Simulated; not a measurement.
# What other settings do to the phonons of CaO (model cell, started as wurtzite)

Which inputs matter for the phonons of CaO (model cell, started as wurtzite), and which break the run?

Main program and level: unnamed code; DFT PBEsol, scalar-relativistic, plane waves, PAW; PAW set soft_1.

The structure was built from a prototype and need not be the compound's stable phase.

## 1. Set-up

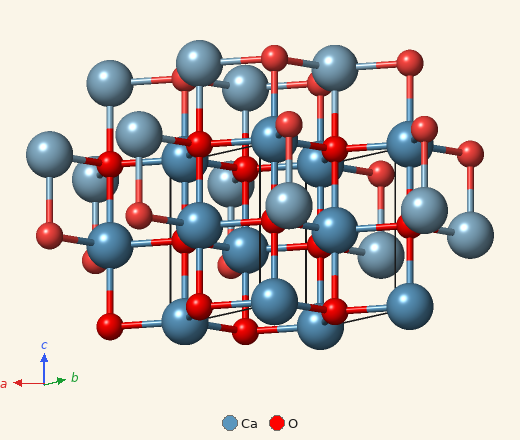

Start, viewed from a free direction; calcium blue, oxygen red. 2×2×1 cells are drawn. Some periodic images of atoms are drawn too.

## 2. Linear response at the zone centre

The cell comes from relaxations at this level that are not shown. The zone centre comes first: it holds the modes that light can see, as far as symmetry allows. The response to a homogeneous field gives the Born charges and the dielectric tensor, and its change with displacement the Raman tensors.

Input file input.yaml:

```yaml
crystal:
  lattice:
    - [3.955717416, 3.0996e-06, 0.0]
    - [-1.9778613924, 3.4257502226, 0.0]
    - [0.0, 0.0, 4.7428937406]
  atoms:
    - { symbol: Ca, position: [0.3333333333, 0.6666666667, -0.0625] }
    - { symbol: Ca, position: [0.6666666667, 0.3333333333, 0.4375] }
    - { symbol: O, position: [0.3333333333, 0.6666666667, 0.4375] }
    - { symbol: O, position: [0.6666666667, 0.3333333333, 0.9375] }
kpoints:
  mp_grid: { grid: [9, 9, 6] }
hamiltonian:
  xc: pbesol
  pseudopotentials: { kind: paw, paw: { folder: soft_1 }, xc_functional: pbe }
scf:
  occupations: { method: fixed }
output:
  eigenvalues: true
phonons:
  method: dfpt
  dielectric: true
  rigid_motions: translations
  raman: true
```

Launch:

```
> dft run input.yaml --threads 4 --pin off --max-ram 10240MiB --backend cpu --events-out ev --progress --plain --runs-dir out
```

Numbers of over 12 decimals in the logs are rounded to 6 here.

Log:

```text
Engine: dft, aarch64-unknown-linux-gnu
Pseudopotentials: kind: paw
Pseudopotential: Ca, paw, valence charge 10, recommended cutoff 420 eV (normal), soft_1/Ca.paw
Pseudopotential: O, paw, valence charge 6, recommended cutoff 420 eV (normal), soft_1/O.paw
Functional definition: PBEsol
  exchange = pbesol_x
  correlation = pbesol_c
Crystal: 4 atoms, lattice volume = 64.272 Å³
Basis set: ecut = 420 eV, 1287 PW (Γ), exchange–correlation on 54×54×64 points (8 copies of the dense FFT grid, shifted against one another)
Bands: 20, of which v1, the nominal top of the filled ones, is band 16 counted from 1 (15 counted from 0)
Symmetry: 24 space group operations
k-points: 140 of 486 (irreducible under 2 space group operations, time reversal used)
Non-local potential: Ca, projectors of the file, l = 0: 3, l = 1: 2, l = 2: 2
Non-local potential: O, projectors of the file, l = 0: 2, l = 1: 2, l = 2: 1
PAW form: soft (Blöchl's): semilocal exchange-correlation on the pseudo side does not see the compensation charge
PAW frozen core: Ca, regenerated for the run's functional, and the local potential with it (the file was generated under x = pbe(κ = 0.804, μ = 0.219515), c = pbe(β = 0.066725))
PAW frozen core: O, regenerated for the run's functional, and the local potential with it (the file was generated under x = pbe(κ = 0.804, μ = 0.219515), c = pbe(β = 0.066725))
PAW one-centre angular grid: Ca, 110 points (default); XC on 64 Gauss nodes
PAW one-centre angular grid: O, 110 points (default); XC on 64 Gauss nodes
Initial density: superposition of atomic densities (chi_scale 0.1, normalization cell, long waves kept (reshape's long-wave potential 0.00 eV rms))
Initial wavefunctions: pseudopotential atomic-orbital guess
Functional: x = pbesol(κ = 0.804, μ = 0.123457), c = pbesol(β = 0.046)
SCF iter   1: F=—  HF=-4717.487958 eV  |F-HF|=—  |Δ(HF+E_count)|=         —  Δρ=9.31e-2  dr2=5.52e0  ethr=3.10e-3  ⟨swp⟩=4.3  Hψ=12655  notcnv=0  defer=180
preconditioner: auto → Resta (q_TF=auto, 2.429 Å⁻¹)  ε∞=3.2  [insulator: Δε(μ)=2.574 eV  Ē_g=16.632 eV  n_scr=20 (ndim 8)  ℏωp=24.5 eV  f_vac=0.000  ε∞_Penn≈3.2]
SCF iter   2: F=—  HF=-4716.213353 eV  |F-HF|=—  |Δ(HF+E_count)|=    1.27e0  Δρ=4.28e-2  dr2=1.62e0  ethr=3.10e-3  ⟨swp⟩=3.3  Hψ=7030  notcnv=0  defer=260
SCF iter   3: F=—  HF=-4715.934537 eV  |F-HF|=—  |Δ(HF+E_count)|=   2.79e-1  Δρ=1.91e-2  dr2=3.80e-1  ethr=3.10e-3  ⟨swp⟩=2.0  Hψ=4146  notcnv=0  defer=250
SCF iter   4: F=—  HF=-4715.865529 eV  |F-HF|=—  |Δ(HF+E_count)|=   6.90e-2  Δρ=6.24e-3  dr2=5.27e-2  ethr=1.19e-3  ⟨swp⟩=2.9  Hψ=4660  notcnv=0  defer=256
SCF iter   5: F=—  HF=-4715.863156 eV  |F-HF|=—  |Δ(HF+E_count)|=   2.37e-3  Δρ=1.23e-3  dr2=1.93e-3  ethr=1.65e-4  ⟨swp⟩=3.0  Hψ=5339  notcnv=0  defer=268
SCF iter   6: F=—  HF=-4715.864714 eV  |F-HF|=—  |Δ(HF+E_count)|=   1.56e-3  Δρ=1.40e-4  dr2=1.39e-5  ethr=6.04e-6  ⟨swp⟩=3.4  Hψ=5339  notcnv=0  defer=278
SCF iter   7: F=—  HF=-4715.864748 eV  |F-HF|=—  |Δ(HF+E_count)|=   3.43e-5  Δρ=2.68e-5  dr2=3.92e-7  ethr=4.34e-8  ⟨swp⟩=2.8  Hψ=5060  notcnv=0  defer=238
SCF iter   8: F=—  HF=-4715.864749 eV  |F-HF|=—  |Δ(HF+E_count)|=   8.46e-7  Δρ=4.62e-6  dr2=1.21e-8  ethr=1.23e-9  ⟨swp⟩=2.7  Hψ=4821  notcnv=0  defer=135
SCF iter   9: F=—  HF=-4715.864749 eV  |F-HF|=—  |Δ(HF+E_count)|=   1.07e-8  Δρ=5.25e-7  dr2=1.70e-10  ethr=3.79e-11  ⟨swp⟩=2.1  Hψ=3792  notcnv=0  defer=135
SCF iter  10: F=-4715.864749 eV  HF=-4715.864749 eV  |F-HF|=5.46e-12  |Δ(HF+E_count)|=  5.08e-10  Δρ=6.36e-8  dr2=1.94e-12  ethr=1.00e-12  ⟨swp⟩=10.4  Hψ=19437  notcnv=0
SCF 1 converged in 10 iterations: F = -4715.864749 eV  dr2 = 1.94e-12
  greatest PAW one-centre occupation: 0.995 electrons in one spin orbital (limit 2), on the Ca atom at site 1 (counted from 0), in its partial waves of l = 0
NSCF: frozen V_eff on 4 k-points
DFPT response loops at Γ: preconditioner auto → none (the input reference at scf.mixing.eps_inf says where Resta's filter doesn't serve); β = 0.50; Broyden in place of MSR1
── the response to a field inside a basis, on 10×10×6 k-points: an SCF that follows is theirs, and a resumed run solves both again ──
Bands: 17, of which v1, the nominal top of the filled ones, is band 16 counted from 1 (15 counted from 0)
k-points: 90 of 600 (irreducible under 8 space group operations)
Initial density: handed on by an earlier stage of this run
Initial wavefunctions: pseudopotential atomic-orbital guess (no wavefunctions were taken with the density)
Eigensolver: Dense (90 Hₖ)
SCF iter   1: F=—  HF=-4715.861803 eV  |F-HF|=—  |Δ(HF+E_count)|=         —  Δρ=2.72e-4  dr2=8.80e-6  ethr=1.00e-1
preconditioner: auto → Resta (q_TF=auto, 2.429 Å⁻¹)  ε∞=3.6  [insulator: Δε(μ)=3.434 eV  Ē_g=15.309 eV  n_scr=20 (ndim 8)  ℏωp=24.5 eV  f_vac=0.098  ε∞_Penn≈3.6]
SCF iter   2: F=—  HF=-4715.861806 eV  |F-HF|=—  |Δ(HF+E_count)|=   2.57e-6  Δρ=1.18e-4  dr2=3.45e-6  ethr=2.75e-8
SCF iter   3: F=—  HF=-4715.861807 eV  |F-HF|=—  |Δ(HF+E_count)|=   8.14e-7  Δρ=6.23e-5  dr2=4.15e-7  ethr=1.08e-8
SCF iter   4: F=—  HF=-4715.861807 eV  |F-HF|=—  |Δ(HF+E_count)|=   3.23e-7  Δρ=2.01e-6  dr2=2.06e-9  ethr=1.30e-9
SCF iter   5: F=—  HF=-4715.861807 eV  |F-HF|=—  |Δ(HF+E_count)|=   2.75e-9  Δρ=5.42e-7  dr2=2.76e-10  ethr=6.42e-12
SCF iter   6: F=-4715.861807 eV  HF=-4715.861807 eV  |F-HF|=1.18e-11  |Δ(HF+E_count)|=  3.16e-10  Δρ=1.27e-7  dr2=1.48e-11  ethr=1.00e-12
SCF 1 converged in 6 iterations: F = -4715.861807 eV  dr2 = 1.48e-11
DFPT response loops at Γ: mixed as the last ones told, above
DFPT response loops at Γ: mixed as the last ones told, above
SCF converged after 10 iterations
Free energy (F): -4715.864749 eV
Harris-Foulkes:  -4715.864749 eV  (|F-HF|=5.46e-12)
Internal energy: -4715.864749 eV  (E = F + TS)
E sigma→0 (E₀):  -4715.864749 eV
Fermi energy:    5.948164 eV
--- Per-component energies (eV) ---
  E_band       = -254.040278
  E_kinetic    = 849.685208
  E_local      = -2149.640868  (includes V_loc(G=0)·N_el)
  E_nonlocal   = 287.572534
  E_hartree    = 745.444869
  E_xc         = -398.098925
  E_vxc        = -502.123010  (∫ρ·V_xc dr)
  E_paw        = -2000.627996  (= ΣΔE_a)
  E_vpaw       = -230.425396  (= ΣTr[D̂ρ^β])
  E_aug_tail   = 0.001520  (compensation charges beyond the density's cutoff)
  E_ewald      = -2050.509255
  E_core_change = 0.308165  (= ΣΔE_core)
  E_smearing   = -0.000000  (= −TS)
  E_closure    = 0.000000  (closes the sum)
  Σ components = -4715.864749   (vs F -4715.864749, Δ=0.00e0)
--- Band table (eV; the first three rows and the last of 140) ---
  k-point 0: bands = [... 12 lower, 4.7397, 4.7397, 4.8549, 5.9482, 9.0856, 12.1127, 12.1127, 13.7645]
  k-point 1: bands = [... 12 lower, 4.6836, 4.7037, 4.7037, 5.5049, 9.3838, 12.3847, 12.3847, 13.1811]
  k-point 2: bands = [... 12 lower, 4.6288, 4.6350, 4.6350, 4.7447, 10.0384, 12.0065, 13.0785, 13.0785]
  k-point 139: bands = [... 12 lower, 4.8478, 4.8478, 5.0417, 5.0417, 11.2086, 11.2086, 13.7104, 13.7104]
--- Phonons (Γ-DFPT): 4 representative perturbations + reference, on 140 of 486 k-points (Σ response iterations 12) ---
  k mesh reduced under 2 symmetry operations, with k and −k counted as one. Each operation leaves every solved perturbation unchanged. A smaller set is not considered because the run solves the response to a homogeneous field
  ASR residual: 4.427e-4 → 0.000e0 eV/Å²; symmetrization residual: 1.231e-4 eV/Å²
  ASR residual per site (eV/Å²): 4.28e-4 4.28e-4 4.43e-4 4.43e-4
  Γ frequencies (cm⁻¹): 0.00 0.00 0.00 201.02 201.02 275.47 297.51 365.21 372.43 372.43 378.80 378.80
  ε∞ (high-frequency dielectric tensor):
        3.371965     0.000000     0.000000
        0.000000     3.371965     0.000000
        0.000000     0.000000     3.459512
  ε⁰ (static dielectric tensor: ions relaxed, cell fixed):
        7.316877     0.000000     0.000000
        0.000000     7.316877     0.000000
        0.000000     0.000000    13.295058
  ε⁰ − ε∞ (ionic part):
        3.944912     0.000000     0.000000
        0.000000     3.944912     0.000000
        0.000000     0.000000     9.835546
  softest optical mode at Γ: 201.02 cm⁻¹; the repairs (sum rule, projections) moved no ω² at Γ by more than (5.71 cm⁻¹)²
  Born effective charges Z* (e; rows j = field, columns β = displacement):
    site 0:
         2.05600    0.00000    0.00000
         0.00000    2.05600    0.00000
         0.00000    0.00000    2.36086
    site 1:
         2.05600    0.00000    0.00000
         0.00000    2.05600    0.00000
         0.00000    0.00000    2.36086
    site 2:
        -2.05600   -0.00000    0.00000
        -0.00000   -2.05600    0.00000
         0.00000    0.00000   -2.36086
    site 3:
        -2.05600   -0.00000    0.00000
        -0.00000   -2.05600    0.00000
         0.00000    0.00000   -2.36086
  Z* charge neutrality: 7.983e-4 e pre-enforcement
  solved inside a basis spanned on kpoints, on 10×10×6 k-points: ε∞ is read to err by 9.1e-3, Z* by 1.1e-2 e (field_mesh: kpoints solves on kpoints); Z* is corrected for what the basis lacks
  Raman tensors (in the event stream and the table raman_tensors.tsv): an entry may err by 1.8e-3 Å², one of the second-order susceptibility by 1.1e-20 pm/V (basis, points and sum rule); their sum over the sites missed zero by 8.882e-16 Å² ahead of its enforcement
  optical modes at Γ without the LO–TO term, one row a degenerate level:
      ω (cm⁻¹)  modes    IR ((D/Å)²/amu)  static Raman (Å⁴/amu)  depolarisation
        201.02      2             0.0000                 0.0321           0.750
        275.47      1            22.4915                 0.0000               —
        297.51      1             0.0000                 0.0000               —
        365.21      1             0.0000                 0.0000               —
        372.43      2             0.0000                27.9151           0.750
        378.80      2            34.1156                 0.0000               —
  optical modes at Γ + LO–TO along q̂ = [1.0000, 0.0000, 0.0000]:
      ω (cm⁻¹)  modes    IR ((D/Å)²/amu)  static Raman (Å⁴/amu)  depolarisation
        201.02      2             0.0000                 0.0321           0.750
        275.47      1            22.4915                 0.0000               —
        297.51      1             0.0000                 0.0000               —
        365.21      1             0.0000                 0.0000               —
        372.43      2             0.0000                27.9151           0.750
        378.80      1            17.0578                 0.0000               —
        558.00      1            17.0578                 0.0000               —
  optical modes at Γ + LO–TO along q̂ = [0.0000, 1.0000, 0.0000]:
      ω (cm⁻¹)  modes    IR ((D/Å)²/amu)  static Raman (Å⁴/amu)  depolarisation
        201.02      2             0.0000                 0.0321           0.750
        275.47      1            22.4915                 0.0000               —
        297.51      1             0.0000                 0.0000               —
        365.21      1             0.0000                 0.0000               —
        372.43      2             0.0000                27.9151           0.750
        378.80      1            17.0578                 0.0000               —
        558.00      1            17.0578                 0.0000               —
  optical modes at Γ + LO–TO along q̂ = [0.0000, 0.0000, 1.0000]:
      ω (cm⁻¹)  modes    IR ((D/Å)²/amu)  static Raman (Å⁴/amu)  depolarisation
        201.02      2             0.0000                 0.0321           0.750
        297.51      1             0.0000                 0.0000               —
        365.21      1             0.0000                 0.0000               —
        372.43      2             0.0000                27.9151           0.750
        378.80      2            34.1156                 0.0000               —
        540.03      1            22.4915                 0.0000               —
```

Wall time 4 min (4 threads of Arm Neoverse V1, shared host); peak memory 1.4 GiB; 15 min of CPU time.

In the SCF lines HF is the Harris–Foulkes energy and dr2 the Hartree energy of the density residual, in eV; the loop may stop once dr2 is under the threshold and the program's other checks hold. Hψ counts applications of the Hamiltonian.

Numbers from this step:

| Quantity | Value |
| --- | --- |
| gap on the k-mesh | 3.137 eV |
| volume per atom | 16.07 Å³ |
| sum-rule residual before enforcement | 4.43e-4 eV/Å² |
| miss of the charge sum rule | 7.98e-4 e |
| estimated error of the dielectric tensor | 0.009060 |
| estimated error of the Born charges | 0.01096 e |
| point group | 6/mmm |
| highest optical mode at the zone centre (no LO-TO term) | 378.8 cm⁻¹ |
| lowest optical zone-centre mode | 201.0 cm⁻¹ |
| mean high-frequency dielectric constant | 3.401 |
| largest Born charge (third of the trace) | 2.158 e |
| mean static dielectric constant | 9.310 |
| top of the zone-centre spectrum with the field | 558 cm⁻¹ |

Without the LO-TO term. Patterns of degenerate modes are one choice out of their space. Modes at Γ, with each element's share of the kinetic energy:

```
mode  frequency (cm⁻¹)  symmetry  Ca %  O %
   1               0.0  acoustic    71   29
   2               0.0  acoustic    71   29
   3               0.0  acoustic    71   29
   4             201.0       E2g    79   21
   5             201.0       E2g    79   21
   6             275.5       A2u    29   71
   7             297.5       B1g    97    3
   8             365.2       B1g     3   97
   9             372.4       E2g    21   79
  10             372.4       E2g    21   79
  11             378.8       E1u    29   71
  12             378.8       E1u    29   71
```

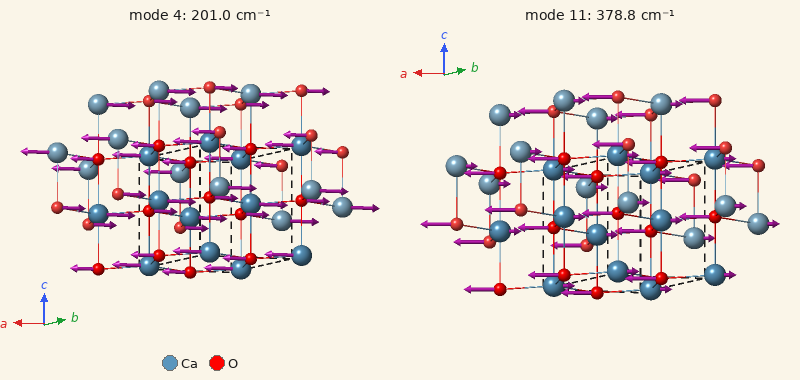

Displacement patterns of modes 4 and 11 at Γ; arrows are exaggerated. 2×2×1 cells are drawn. Some periodic images of atoms are drawn too.

Before it was imposed, the acoustic sum rule was missed by 4.4e-4 eV/Å² and the charge sum rule by 8.0e-4 e. Small misses are needed for a sound result but don't prove that mesh and cutoff are converged. The lowest optical mode is real, 201 cm⁻¹.

(Part 1 of 2 ends here.)

[Logs are printed without paths, hosts, clocks, repeated set-up lines and the standing remarks that a program may print on its own settings, such as how far it seeks lower states.]

[Hosts, paths, dates, database ids (printed as entryN), source tags and the programs' standing remarks are cut or masked in the printed files.]
